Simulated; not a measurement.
# Single-point calculation of CuCl (charge +1)

CuCl, charge +1, multiplicity 2, computed with HF/def2-TZVP, UHF.

The run did not end well. The geometry comes from this level: PBE0-D4/def2-TZVP.

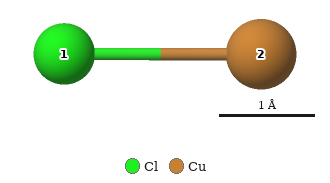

Figure 1. The structure (ball-and-stick view, seen on its broad side; atoms are numbered from 1 in the order of the input). Sticks mark near contacts.

## Input file
```yaml
crystal:
  periodic: [false, false, false]
  atoms:
    - {symbol: Cl, position_ang: [0.898300, -0.345200, 0.446400]}
    - {symbol: Cu, position_ang: [-0.868800, 0.285000, -0.442400]}
basis:
  gaussian:
    orbitals: def2-TZVP
    initial_orbitals: start.molden
    maximum_overlap: true
total_charge: 1
magnetization:
  spin_polarized: true
  initial_magnetization: 1
hamiltonian:
  xc: hf
```

Hardware: 1 thread of Arm Neoverse V1, 24 GiB of memory available, shared host.

Launched with:
```bash
dft run run.yaml --threads 1 --pin off --max-ram 2610MiB --events-out events.jsonl --progress --plain --runs-dir runs
```

## Log
```
Functional definition: HF
  name "HF"
  exchange = exact_x
  correlation = 0
these checks for a lower state are left out or cut short: stability, starts, cluster_reference, orbital_swaps, neighbouring_geometries, increment
683 factors; integrals over basis functions are off by at most 9.7e-4 eV
mean field evaluation 1: about -57091.7063 eV, gradient 1.7e1 eV
mean field evaluation 2: about -57092.7418 eV, gradient 1.5e1 eV
mean field evaluation 4: about -57093.0956 eV, gradient 1.8e0 eV
mean field evaluation 8: about -57093.2839 eV, gradient 1.7e-1 eV
mean field evaluation 16: about -57093.6183 eV, gradient 4.1e0 eV
mean field evaluation 32: about -57093.2793 eV, gradient 2.8e-1 eV
mean field evaluation 64: about -57093.2811 eV, gradient 2.3e-1 eV
mean field evaluation 96: about -57093.2820 eV, gradient 2.0e-1 eV
mean field evaluation 128: about -57093.2326 eV, gradient 1.5e0 eV
mean field evaluation 160: about -57093.2825 eV, gradient 1.9e-1 eV
mean field evaluation 192: about -57093.2871 eV, gradient 2.0e-1 eV
Error: no stationary point was reached in which each spin's given orbitals stay at least half filled
```

## What the run reported

- outcome: ended with an error
- wall time: 17 s
- peak memory: 0.14 GiB

The run ended with an error: “no stationary point was reached in which each spin's given orbitals stay at least half filled”
